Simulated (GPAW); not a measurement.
## How the smearing moves the magnetism of linear Fe chain, spacing 2.202 A

Wanted: the cheapest choice of the smearing that holds the magnetic results of linear Fe chain, spacing 2.202 A.

Calculated with GPAW 26.7.0; LDA; plane waves with GPAW's PAW setups, scalar-relativistic.

## 1. The starting structure

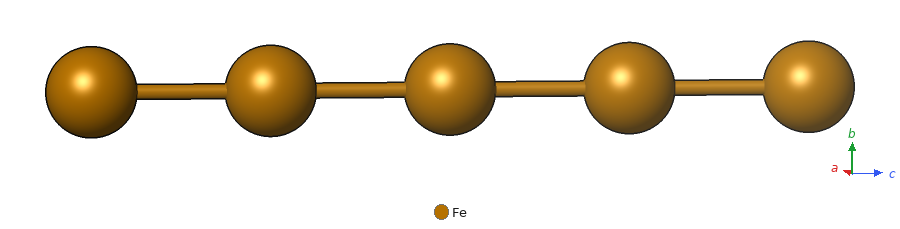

The cell as given, from the side, with the c axis across the page (iron orange). 1×1×4 cells are drawn. Some periodic images of atoms are drawn too.

The cell holds 1 atom: 1 Fe. Cell: a = 12.000 Å, b = 12.000 Å, c = 2.202 Å, α = 90.0°, β = 90.0°, γ = 90.0°. model lattice. Vacuum lies along a and b. The structure's axis is c.

## 2. Rung 1 (width 0.4 eV), start ferro +

A wide smearing converges easily but acts like a high temperature on the moments; each rung narrows it.

Input file order1.py:

```python
import json
import numpy as np
from ase import Atoms
from ase.parallel import paropen, parprint
from gpaw import GPAW

atoms = Atoms(['Fe'],
    cell=[[12.0, 0.0, 0.0],
         [0.0, 12.0, 0.0],
         [0.0, 0.0, 2.202]],
    scaled_positions=[[0.5, 0.5, 0.0]],
    pbc=True,
    magmoms=[2.8])
atoms.calc = GPAW(mode={'name': 'pw', 'ecut': 550},
    xc='LDA',
    kpts={'size': (1, 1, 12), 'gamma': True},
    occupations={'name': 'fermi-dirac', 'width': 0.4},
    convergence={'density': 1e-05, 'energy': 1e-05},
    maxiter=200,
    txt='order1.txt')
e = atoms.get_potential_energy(force_consistent=True)
res = {'free_energy': e, 'energy_sigma0': atoms.get_potential_energy(), 'fermi_energy': atoms.calc.get_fermi_level()}
res['moments'] = atoms.get_magnetic_moments().tolist()
res['total'] = atoms.get_magnetic_moment()
parprint('site moments (muB):', np.round(res['moments'], 3))
parprint(f"total moment: {res['total']:.3f} muB")
parprint(f'free energy: {e:.6f} eV')
atoms.calc.write('order1.gpw')
with paropen('results.json', 'w') as f:
    json.dump(res, f)
```

The run is started by

```bash
$ OMP_NUM_THREADS=1 python3 order1.py > order1.log
```

Numbers of over 12 decimals in the logs are rounded to 6 here.

The program printed:

```text
site moments (muB): [2.601]
total moment: 2.916 muB
free energy: -6.668596 eV

--- order1.txt ---
Input parameters:
  mode=PW(ecut=550),
  convergence={'density': 1e-05, 'energy': 1e-05},
  kpts=MonkhorstPack(size=(1, 1, 12), gamma=True),
  maxiter=200,
  occupations=Occupations(name='fermi-dirac', width=0.4),
  xc=XC(name='LDA')

Diagonalizing LCAO Hamiltonian
Converting LCAO to pw mode
        .----------------------------.
       /|                            |
      / |                            |
     /  .----------------------------.
    /  /                            /
   /  /                            /
  /  /                            /
 *  /              Fe            /
 | /                            /
 |/                            /
 *----------------------------*

Atoms  # Å, Bohr magnetons
|   | symbol |        x |        y |        z |    initial magnetic moments |
|---|--------|----------|----------|----------|-----------------------------|
| 0 |     Fe | 6.000000 | 6.000000 | 0.000000 | ( 0.0000,  0.0000,  2.8000) |

Unit cell  # Å
| periodic |         x |         y |        z |   lengths |    angles |
|----------|-----------|-----------|----------|-----------|-----------|
|      yes | 12.000000 |  0.000000 | 0.000000 | 12.000000 | 90.000000 |
|      yes |  0.000000 | 12.000000 | 0.000000 | 12.000000 | 90.000000 |
|      yes |  0.000000 |  0.000000 | 2.202000 |  2.202000 | 90.000000 |

Number of symmetries: 16

BZ-sampling:
  Number of BZ points: 12
  Number of IBZ points: 7

  Monkhorst-Pack size: [1, 1, 12]
  Monkhorst-Pack shift: [0.0, 0.0, 0.041667]

Plane wave coefficients: 9332
Cutoff: 550.0 eV

Spin-components: 2 (collinear spins)
Bands:           9
Projectors:      6
Spin-degeneracy: 1
Datatype:        complex128

Parallelization:
  kpt:    1
  domain: 1
  band:   1

Density:
  Valence electrons: 8.0
  Components: 2
  Grid points: [70 70 12]
  Charge: 0.0  # |e|

Potential:
  Grid points: [70 70 12]

[... setups left out ...]
Reference energy: -34557.939371  # eV

eigensolver:
  PPCG
  Converge bands: occupied
  niter=2

density mixing:
  MSR1-Mixer
  Pratt-step length: 0.05
  Maximum mixing coefficient: 0.75
  Old densities: 10
  SVD Regularization: 0.005
  Good broyden scale: 1.0
  Trust region scale: 1.0
  Backstep threshold: 4.0
  History deletion threshold: 6.0
  Fourier metric: weight=20.0, sigma=0.015

occupation numbers:
  Fermi-Dirac:
    width: 0.4000  # eV

poisson solver:
  ecut: 4400.0  # eV

xc functional:
  name: None

convergence criteria:
- Maximum integral of absolute [dens]ity change: 1e-05 electrons / valence electron
- Maximum [total energy] change in last 3 cyles: 1e-05 eV / valence electron
- Maximum integral of absolute [eigenst]ate change: 4e-08 eV^2 / valence electron
maximum number of iterations: 200

SCF iterations
|iter     |      energy | eigst |  dens |  magmom |
|---------|-------------|-------|-------|---------|
|iter:   1|       0s |   -6.986156 | +0.34 |       |  +2.8044|
|iter:   2|       1s |   -6.618828 | -0.85 | -0.63 |  +2.8044|
|iter:   3|       3s |   -6.107109 | -0.43 | -0.71 |  +2.8452|
|iter:   4|       4s |   -6.086515 | -1.68 | -1.14 |  +2.8709|
|iter:   5|       6s |   -6.085147 | -2.09 | -1.35 |  +2.9016|
|iter:   6|       7s |   -6.089859 | -2.54 | -1.86 |  +2.9078|
|iter:   7|       9s |   -6.092626 | -3.07 | -2.09 |  +2.9170|
|iter:   8|      10s |   -6.093101 | -3.74 | -2.84 |  +2.9175|
|iter:   9|      13s |   -6.092856 | -4.27 | -3.39 |  +2.9170|
|iter:  10|      15s |   -6.092954 | -4.78 | -3.51 |  +2.9167|
|iter:  11|      17s |   -6.092863 | -5.18 | -3.66 |  +2.9165|
|iter:  12|      19s |   -6.092839 | -5.39 | -4.37 |  +2.9163|
|iter:  13|      20s |   -6.092821c| -5.75 | -4.41 |  +2.9162|
|iter:  14|      22s |   -6.092823c| -6.20 | -4.54 |  +2.9162|
|iter:  15|      24s |   -6.092823c| -6.43 | -5.20c|  +2.9162|
|iter:  16|      25s |   -6.092825c| -6.65 | -5.35c|  +2.9162|
|iter:  17|      26s |   -6.092824c| -6.89 | -5.59c|  +2.9162|
|iter:  18|      27s |   -6.092824c| -7.15 | -5.96c|  +2.9162|
|iter:  19|      29s |   -6.092824c| -7.33 | -6.00c|  +2.9162|
|iter:  20|      30s |   -6.092824c| -7.56c| -6.11c|  +2.9162|

Converged in 20 steps
Energy contributions relative to reference atoms: (reference = -34557.939371)

Energy contributions:
  Kinetic:          17.339656
  Coulomb:         -14.020818
  Zero:             -0.031644
  External:          0.000000
  Xc:               -8.804245
  Entropy:          -1.151545
  Spinorbit:         0.000000
  ----------------------------
  Free energy:      -6.668596
  Extrapolated:     -6.092824

dipole moment: (-0.000060, -0.000060, -5.343976)  # |e|*Ang

Total magnetic moment: (0.000000, 0.000000, 2.916178)

Local magnetic moments
|        x |        y |        z |
|----------|----------|----------|
| 0.000000 | 0.000000 | 2.601407 |  # Fe   0

Fermi level: -4.016
Eigenvalues  # (at kpt = [0.000, 0.000, -0.000])
| band index |      eig [eV] | occ [0-1] |      eig [eV] | occ [0-1] |
|------------|---------------|-----------|---------------|-----------|
|          0 |        -8.770 |     1.000 |        -7.408 |     1.000 |
|          1 |        -6.434 |     0.998 |        -4.910 |     0.903 |
|          2 |        -6.434 |     0.998 |        -3.982 |     0.478 |
|          3 |        -6.345 |     0.997 |        -3.981 |     0.478 |
|          4 |        -4.404 |     0.725 |        -2.122 |     0.009 |
|          5 |        -4.404 |     0.725 |        -2.122 |     0.009 |
|          6 |        -2.542 |     0.025 |        -1.962 |     0.006 |
|          7 |        -2.542 |     0.025 |        -1.962 |     0.006 |
|          8 |         0.189 |     0.000 |         0.247 |     0.000 |

No gap
No difference between direct/indirect transitions
```

Elapsed: 36 s, on 1 MPI rank of AMD EPYC 7R43, shared host; peak memory 0.28 GiB.

Spin moment in the augmentation sphere by atom:

```tsv
atom	spin moment in the augmentation sphere (μB)
Fe1	2.60
```

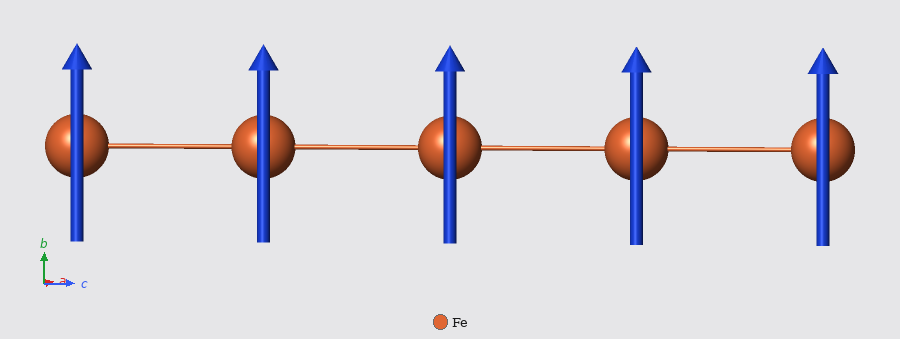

Spin moment in the augmentation sphere as arrows, the longest 2.60 μB. Up and down stand for the sign. Arrows give size and sign along the axis of quantisation, drawn up and down the page. 1×1×4 cells are drawn. Some periodic images of atoms are drawn too.

Read from the output:

| Item | Value |
| --- | --- |
| magnetization | 2.916 μB |
| final state | ferromagnetic |

After 20 cycles the largest moment stands at 2.60 μB.

## 3. Rung 1 (width 0.4 eV), start antiferro q=(0,0,1/2) +-

The second start gives the energy difference between the two end states, the quantity that is followed up the ladder. Its q is in fractions of the reciprocal vectors of the first run's cell.

order2.py is the script of step 2 with these lines changed:

```diff
@@ -6,12 +6,13 @@
 
-atoms = Atoms(['Fe'],
+atoms = Atoms(['Fe', 'Fe'],
     cell=[[12.0, 0.0, 0.0],
          [0.0, 12.0, 0.0],
-         [0.0, 0.0, 2.202]],
-    scaled_positions=[[0.5, 0.5, 0.0]],
+         [0.0, 0.0, 4.404]],
+    scaled_positions=[[0.5, 0.5, 0.0],
+         [0.5, 0.5, 0.5]],
     pbc=True,
-    magmoms=[2.8])
+    magmoms=[2.8, -2.8])
 atoms.calc = GPAW(mode={'name': 'pw', 'ecut': 550},
     xc='LDA',
-    kpts={'size': (1, 1, 12), 'gamma': True},
+    kpts={'size': (1, 1, 6), 'gamma': True},
     occupations={'name': 'fermi-dirac', 'width': 0.4},
@@ -19,3 +20,3 @@
     maxiter=200,
-    txt='order1.txt')
+    txt='order2.txt')
 e = atoms.get_potential_energy(force_consistent=True)
@@ -27,3 +28,3 @@
 parprint(f'free energy: {e:.6f} eV')
-atoms.calc.write('order1.gpw')
+atoms.calc.write('order2.gpw')
 with paropen('results.json', 'w') as f:
```

The run is started by

```bash
$ OMP_NUM_THREADS=1 python3 order2.py > order2.log
```

The program printed:

```text
site moments (muB): [ 2.317 -2.317]
total moment: 0.000 muB
free energy: -13.295369 eV

--- order2.txt ---
Input parameters:
  mode=PW(ecut=550),
  convergence={'density': 1e-05, 'energy': 1e-05},
  kpts=MonkhorstPack(size=(1, 1, 6), gamma=True),
  maxiter=200,
  occupations=Occupations(name='fermi-dirac', width=0.4),
  xc=XC(name='LDA')

Diagonalizing LCAO Hamiltonian
Converting LCAO to pw mode
        .----------------------------.
       /|                            |
      / |                            |
     /  |                            |
    /   |                            |
   /    .----------------------------.
  /    /           Fe               /
 *    /                            /
 |   /                            /
 |  /              Fe            /
 | /                            /
 |/                            /
 *----------------------------*

Atoms  # Å, Bohr magnetons
|   | symbol |        x |        y |        z |    initial magnetic moments |
|---|--------|----------|----------|----------|-----------------------------|
| 0 |     Fe | 6.000000 | 6.000000 | 0.000000 | ( 0.0000,  0.0000,  2.8000) |
| 1 |     Fe | 6.000000 | 6.000000 | 2.202000 | ( 0.0000,  0.0000, -2.8000) |

Number of symmetries: 16

BZ-sampling:
  Number of BZ points: 6
  Number of IBZ points: 4

  Monkhorst-Pack size: [1, 1, 6]
  Monkhorst-Pack shift: [0.0, 0.0, 0.083333]

Plane wave coefficients: 18617
Cutoff: 550.0 eV

Spin-components: 2 (collinear spins)
Bands:           14
Projectors:      12
Spin-degeneracy: 1
Datatype:        complex128

Parallelization:
  kpt:    1
  domain: 1
  band:   1

Density:
[...]
|iter:  20|      49s |  -11.955319c| -6.61 | -5.56c|  +0.0000|
|iter:  21|      51s |  -11.955320c| -6.83 | -5.71c|  +0.0000|
|iter:  22|      53s |  -11.955320c| -7.06 | -5.59c|  +0.0000|
|iter:  23|      55s |  -11.955320c| -7.26 | -5.47c|  +0.0000|
|iter:  24|      56s |  -11.955320c| -7.42c| -5.48c|  +0.0000|

Converged in 24 steps
Energy contributions relative to reference atoms: (reference = -69115.878741)

Energy contributions:
  Kinetic:          30.152214
  Coulomb:         -24.391479
  Zero:             -0.057799
  External:          0.000000
  Xc:              -16.318206
  Entropy:          -2.680099
  Spinorbit:         0.000000
  ----------------------------
  Free energy:     -13.295369
  Extrapolated:    -11.955320

dipole moment: (-0.000120, -0.000120, -10.707975)  # |e|*Ang

Total magnetic moment: (0.000000, 0.000000, 0.000006)

Local magnetic moments
|        x |        y |         z |
|----------|----------|-----------|
| 0.000000 | 0.000000 |  2.317308 |  # Fe   0
| 0.000000 | 0.000000 | -2.317297 |  # Fe   1

Fermi level: -4.033
Eigenvalues  # (at kpt = [0.000, 0.000, 0.000])
| band index |      eig [eV] | occ [0-1] |      eig [eV] | occ [0-1] |
|------------|---------------|-----------|---------------|-----------|
|          0 |        -8.314 |     1.000 |        -8.314 |     1.000 |
|          1 |        -6.816 |     0.999 |        -6.816 |     0.999 |
|          2 |        -6.816 |     0.999 |        -6.816 |     0.999 |
|          3 |        -6.084 |     0.994 |        -6.084 |     0.994 |
|          4 |        -6.084 |     0.994 |        -6.084 |     0.994 |
[...]
|         10 |        -3.176 |     0.105 |        -3.175 |     0.105 |
|         11 |        -2.348 |     0.015 |        -2.348 |     0.015 |
|         12 |        -2.348 |     0.015 |        -2.348 |     0.015 |
|         13 |        -0.025 |     0.000 |        -0.025 |     0.000 |

No gap
No difference between direct/indirect transitions
```

Run time: 63 s. Hardware: 1 MPI rank; peak memory 0.44 GiB.

Spin moment in the augmentation sphere by atom:

```tsv
atom	spin moment in the augmentation sphere (μB)
Fe1	2.32
Fe2	-2.32
```

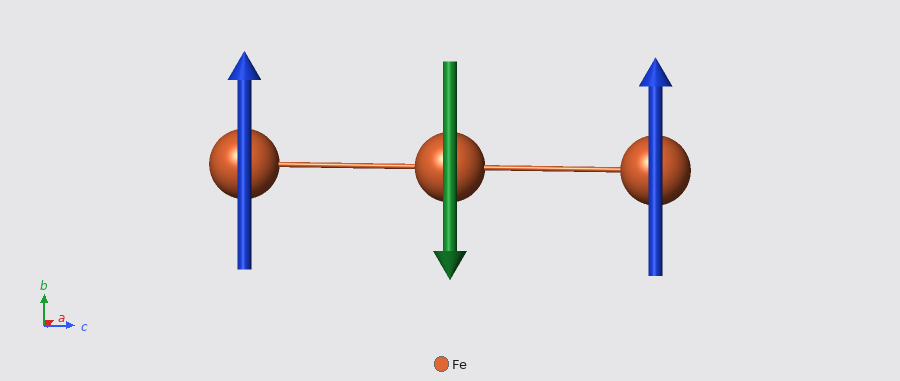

Spin moment in the augmentation sphere as arrows, the longest 2.32 μB. Up and down stand for the sign. Arrows give size and sign along the axis of quantisation, drawn up and down the page. The two directions have two colours. Some periodic images of atoms are drawn too.

This step gave:

```
magnetization : 0 μB
final state   : antiferromagnetic
```

This start lies +20.9 meV a seeded atom from the first; its largest moment is 2.32 μB.

## 4. Rung 2 (width 0.2 eV), start ferro +

order1.py is the script of step 2 with these lines changed:

```diff
@@ -16,3 +16,3 @@
     kpts={'size': (1, 1, 12), 'gamma': True},
-    occupations={'name': 'fermi-dirac', 'width': 0.4},
+    occupations={'name': 'fermi-dirac', 'width': 0.2},
     convergence={'density': 1e-05, 'energy': 1e-05},
```

The run is started by

```bash
$ OMP_NUM_THREADS=1 python3 order1.py > order1.log
```

The program printed:

```text
site moments (muB): [2.873]
total moment: 3.187 muB
free energy: -6.239682 eV

--- order1.txt ---
Input parameters:
  mode=PW(ecut=550),
  convergence={'density': 1e-05, 'energy': 1e-05},
  kpts=MonkhorstPack(size=(1, 1, 12), gamma=True),
  maxiter=200,
  occupations=Occupations(name='fermi-dirac', width=0.2),
  xc=XC(name='LDA')

Diagonalizing LCAO Hamiltonian
Converting LCAO to pw mode
[...]
|          3 |        -6.346 |     1.000 |        -3.899 |     0.517 |
|          4 |        -4.419 |     0.935 |        -2.106 |     0.000 |
|          5 |        -4.419 |     0.935 |        -2.106 |     0.000 |
|          6 |        -2.542 |     0.001 |        -1.724 |     0.000 |
|          7 |        -2.542 |     0.001 |        -1.724 |     0.000 |
|          8 |         0.197 |     0.000 |         0.258 |     0.000 |

No gap
No difference between direct/indirect transitions


[key lines of the parts left out:]
Free energy:      -6.239682
Converged in 20 steps
dipole moment: (-0.000060, -0.000060, -5.345334)  # |e|*Ang
Fermi level: -3.886
```

Elapsed: 25 s, on 1 MPI rank; peak memory 0.29 GiB.

Numbers from this step:

* magnetization: 3.187 μB
* final state: ferromagnetic
* largest moment: 2.873 μB

The largest moment moves by +0.27 μB from rung 1, at 0.69 times its CPU time.

## 5. Rung 2 (width 0.2 eV), start antiferro q=(0,0,1/2) +-

order2.py is the script of step 3 with these lines changed:

```diff
@@ -17,3 +17,3 @@
     kpts={'size': (1, 1, 6), 'gamma': True},
-    occupations={'name': 'fermi-dirac', 'width': 0.4},
+    occupations={'name': 'fermi-dirac', 'width': 0.2},
     convergence={'density': 1e-05, 'energy': 1e-05},
```

The run is started by

```bash
$ OMP_NUM_THREADS=1 python3 order2.py > order2.log
```

The program printed:

```text
site moments (muB): [ 2.338 -2.338]
total moment: -0.000 muB
free energy: -12.142269 eV

--- order2.txt ---
Input parameters:
  mode=PW(ecut=550),
  convergence={'density': 1e-05, 'energy': 1e-05},
  kpts=MonkhorstPack(size=(1, 1, 6), gamma=True),
  maxiter=200,
  occupations=Occupations(name='fermi-dirac', width=0.2),
  xc=XC(name='LDA')

Diagonalizing LCAO Hamiltonian
Converting LCAO to pw mode
[...]
|          3 |        -6.156 |     1.000 |        -6.156 |     1.000 |
|          4 |        -6.155 |     1.000 |        -6.155 |     1.000 |
[...]
|         10 |        -3.153 |     0.023 |        -3.153 |     0.023 |
|         11 |        -2.331 |     0.000 |        -2.331 |     0.000 |
|         12 |        -2.331 |     0.000 |        -2.331 |     0.000 |
|         13 |         0.028 |     0.000 |         0.028 |     0.000 |

No gap
No difference between direct/indirect transitions


[key lines of the parts left out:]
Free energy:     -12.142269
Converged in 21 steps
dipole moment: (-0.000120, -0.000120, -10.713088)  # |e|*Ang
Fermi level: -3.900
```

The job ended after 47 s (1 MPI rank; peak memory 0.44 GiB).

This step gave:

* magnetization: 0 μB
* final state: antiferromagnetic
* largest moment: 2.338 μB

This start lies +168.5 meV a seeded atom from the first, a change of +147.6 meV since rung 1; its largest moment is 2.34 μB.

## 6. Rung 3 (width 0.1 eV), start ferro +

order1.py is the script of step 4 with these lines changed:

```diff
@@ -16,3 +16,3 @@
     kpts={'size': (1, 1, 12), 'gamma': True},
-    occupations={'name': 'fermi-dirac', 'width': 0.2},
+    occupations={'name': 'fermi-dirac', 'width': 0.1},
     convergence={'density': 1e-05, 'energy': 1e-05},
```

The run is started by

```bash
$ OMP_NUM_THREADS=1 python3 order1.py > order1.log
```

The program printed:

```text
site moments (muB): [2.896]
total moment: 3.183 muB
free energy: -6.129190 eV

--- order1.txt ---
Input parameters:
  mode=PW(ecut=550),
  convergence={'density': 1e-05, 'energy': 1e-05},
  kpts=MonkhorstPack(size=(1, 1, 12), gamma=True),
  maxiter=200,
  occupations=Occupations(name='fermi-dirac', width=0.1),
  xc=XC(name='LDA')

Diagonalizing LCAO Hamiltonian
Converting LCAO to pw mode
[...]
|          3 |        -6.329 |     1.000 |        -3.908 |     0.622 |
|          4 |        -4.387 |     0.995 |        -2.125 |     0.000 |
|          5 |        -4.387 |     0.995 |        -2.125 |     0.000 |
|          6 |        -2.536 |     0.000 |        -1.687 |     0.000 |
|          7 |        -2.536 |     0.000 |        -1.687 |     0.000 |
|          8 |         0.196 |     0.000 |         1.510 |     0.000 |

No gap
No difference between direct/indirect transitions


[key lines of the parts left out:]
Free energy:      -6.129190
Converged in 22 steps
dipole moment: (-0.000060, -0.000060, -5.343631)  # |e|*Ang
Fermi level: -3.858
```

Run time: 26 s. Hardware: 1 MPI rank; peak memory 0.29 GiB.

Numbers from this step:

| Property | Result |
| --- | --- |
| magnetization | 3.183 μB |
| final state | ferromagnetic |
| largest moment | 2.896 μB |

The largest moment moves by +0.02 μB from rung 2, at 1.1 times its CPU time.

## 7. Rung 3 (width 0.1 eV), start antiferro q=(0,0,1/2) +-

order2.py is the script of step 5 with these lines changed:

```diff
@@ -17,3 +17,3 @@
     kpts={'size': (1, 1, 6), 'gamma': True},
-    occupations={'name': 'fermi-dirac', 'width': 0.2},
+    occupations={'name': 'fermi-dirac', 'width': 0.1},
     convergence={'density': 1e-05, 'energy': 1e-05},
```

The run is started by

```bash
$ OMP_NUM_THREADS=1 python3 order2.py > order2.log
```

The program printed:

```text
site moments (muB): [ 2.311 -2.311]
total moment: -0.000 muB
free energy: -11.726267 eV

--- order2.txt ---
Input parameters:
  mode=PW(ecut=550),
  convergence={'density': 1e-05, 'energy': 1e-05},
  kpts=MonkhorstPack(size=(1, 1, 6), gamma=True),
  maxiter=200,
  occupations=Occupations(name='fermi-dirac', width=0.1),
  xc=XC(name='LDA')

Diagonalizing LCAO Hamiltonian
Converting LCAO to pw mode
[...]
|          3 |        -6.206 |     1.000 |        -6.206 |     1.000 |
|          4 |        -6.203 |     1.000 |        -6.203 |     1.000 |
[...]
|         10 |        -3.173 |     0.001 |        -3.173 |     0.001 |
|         11 |        -2.333 |     0.000 |        -2.333 |     0.000 |
|         12 |        -2.333 |     0.000 |        -2.333 |     0.000 |
|         13 |         0.038 |     0.000 |         0.038 |     0.000 |

No gap
No difference between direct/indirect transitions


[key lines of the parts left out:]
Free energy:     -11.726267
Converged in 23 steps
dipole moment: (-0.000120, -0.000120, -10.716231)  # |e|*Ang
Fermi level: -3.852
```

Wall time 55 s (1 MPI rank); peak memory 0.44 GiB.

Numbers from this step:

```yaml
magnetization: 0 μB
final_state: antiferromagnetic
largest_moment: 2.311 μB
```

This start lies +266.1 meV a seeded atom from the first, a change of +97.5 meV since rung 2; its largest moment is 2.31 μB.

(Part 1 of 2 ends here.)

[Logs and program files are shortened in this print: banners, set-up blocks, solver, clock and traceback lines can be left out without a mark of their own.]

[Logs are printed without paths, hosts, clocks, repeated set-up lines and the standing remarks that a program may print on its own settings, such as how far it seeks lower states.]

[Hosts, paths, dates, database ids (printed as entryN), source tags and the programs' standing remarks are cut or masked in the printed files.]

[Where a cell is said to come from a database of computed structures, the database is the Materials Project.]
